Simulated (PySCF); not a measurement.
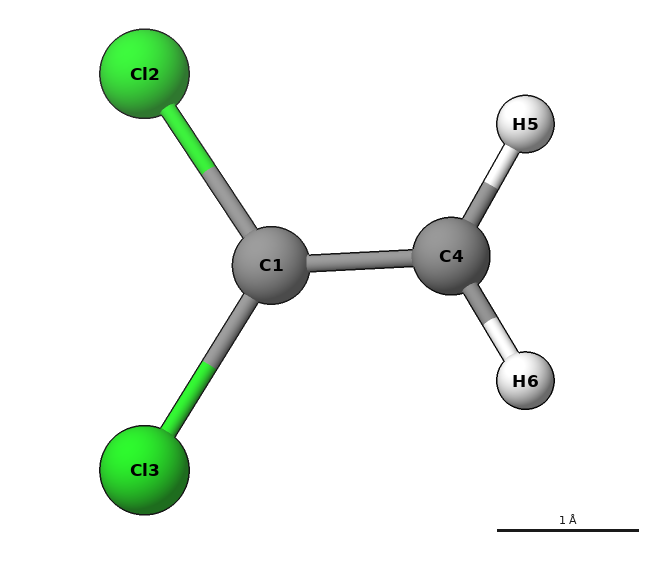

The geometry was computed by an optimisation with PBE0-D4/def2-TZVP. No frequency run is at hand to confirm it as a minimum.

Give these bond angles: Cl2–C1–Cl3, Cl2–C1–C4, C1–C4–H5, H5–C4–H6.

| angle | degrees |
| --- | --- |
| Cl2–C1–Cl3 | 114.3 |
| Cl2–C1–C4 | 122.8 |
| C1–C4–H5 | 120.3 |
| H5–C4–H6 | 119.4 |

The PBE0-D4/def2-TZVP relaxation behind this (6 atoms in its input) took 48 s (wall time) on 4 threads of Intel Xeon at 2.5 GHz. The host was shared, so the time is rough.
